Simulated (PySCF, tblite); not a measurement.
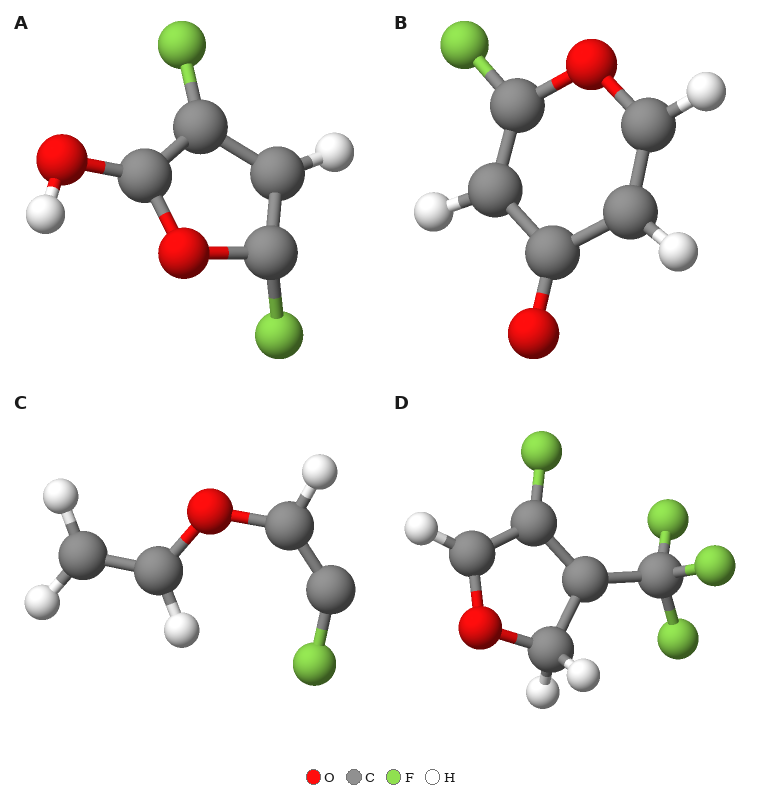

The picture comes from a calculation with PySCF and tblite.

```xyz
10
charge -1, multiplicity 2
O     2.2761    0.2238   -0.3074
C     0.9033    0.1115   -0.1602
C    -0.0600    0.9850    0.2573
F     0.1811    2.2676    0.6819
C    -1.3056    0.3635    0.1900
C    -1.0844   -0.9296   -0.4136
F    -1.5365   -2.0787    0.4141
O     0.3310   -1.0720   -0.5522
H     2.5626   -0.6631   -0.5482
H    -2.2587    0.7967    0.4158
```

**Which picture belongs to the input above?**

A. The file holds C4H2F2O2(-), `OC1=C(F)[CH][C-](F)O1`.

Wall times: PySCF (10 atoms), 32 s, on one thread. The hosts were shared with other jobs.
